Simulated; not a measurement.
# CSeO: infrared and Raman lines

CSeO, trigonal, space group R3m (No. 160); a = 6.670 Å and c = 6.025 Å. The modes were computed with PBEsol by linear response (a plane-wave cutoff of 1170 eV and 6 × 6 × 6 k-points), at the computed lattice constants. Each line is drawn with a width of 6 cm⁻¹, chosen for the plot; the lines are those of transverse modes, and the longitudinal ones of polar modes lie higher.

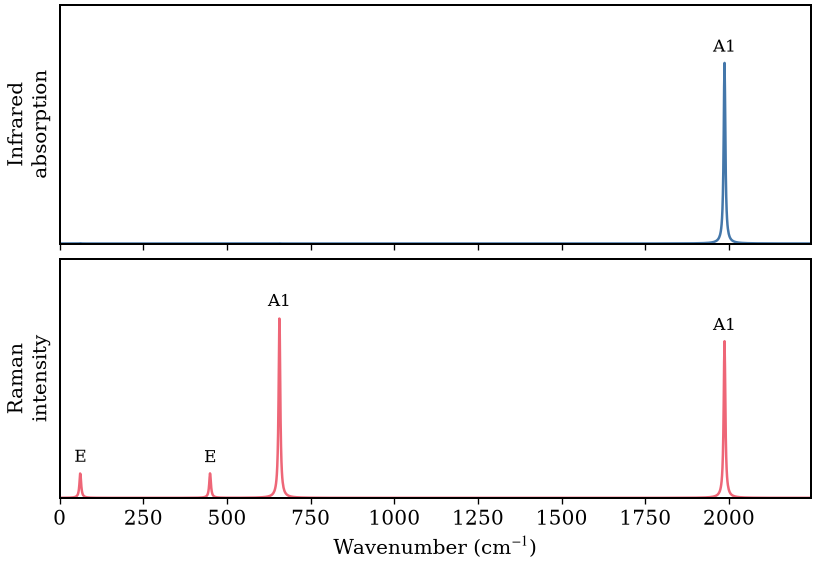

## Read from the plot

1. At which wavenumber is the strongest infrared line?
2. How many lines does the infrared spectrum show, counting those above 3 % of the strongest?
3. Is there a mode that shows in both spectra, and what does that say about the crystal?

## Answers

1. 1986.7 cm⁻¹.
2. One, although there are 6 optical modes at the zone centre.
3. Yes, at 1987 cm⁻¹, so the crystal has no centre of inversion.

| frequency (cm⁻¹) | modes | symmetry | infrared (strongest = 100) | Raman (strongest = 100) |
| --- | --- | --- | --- | --- |
| 61.6 | 2 | E | 0.1 | 14 |
| 449.4 | 2 | E | 0 | 14 |
| 656.7 | 1 | A1 | 0.1 | 100 |
| 1986.7 | 1 | A1 | 100 | 87 |

Away from the zone centre this structure has imaginary frequencies with PBEsol, so it isn't stable at this level.

This is a hypothetical crystal: its structure was drawn up for calculations, not measured.

Run time: 4.5 min on 4 threads of Arm Neoverse V2, shared host (DFPT phonons and Raman tensors, PBEsol, CSeO, 3 atoms, k-mesh 6×6×6, cutoff 1170.1 eV).
